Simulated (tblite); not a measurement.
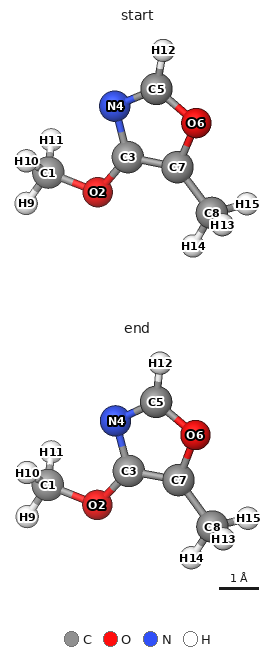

The structure of C₅H₇NO₂ before (top) and after (bottom) a relaxation, at one scale.

Style: ball-and-stick. Shown at a tilt.

Method: tblite 0.8.0, GFN2-xTB geometry optimisation, gas phase. 

Describe what moved and what it gained.

Answer. The largest move after the best rigid fit is that of H12, 0.086 Å. By element the largest moves are H 0.086 Å, N 0.049 Å, O 0.036 Å, C 0.033 Å. Near-neighbour distances that change, for instance: C5–O6 1.357 → 1.331 Å, C3–N4 1.388 → 1.367 Å, C1–H10 1.104 → 1.093 Å, C5–H12 1.081 → 1.070 Å. Among the angles between lasting bonds that change: O6–C7–C8 117.4° → 120.9°, O6–C5–H12 116.5° → 119.7°, O2–C3–C7 123.6° → 126.7°. After 23 geometry steps the energy has fallen by 2.22 kcal/mol. The run took 0.12 s on 1 thread of Arm Neoverse V1, with other jobs on the host.
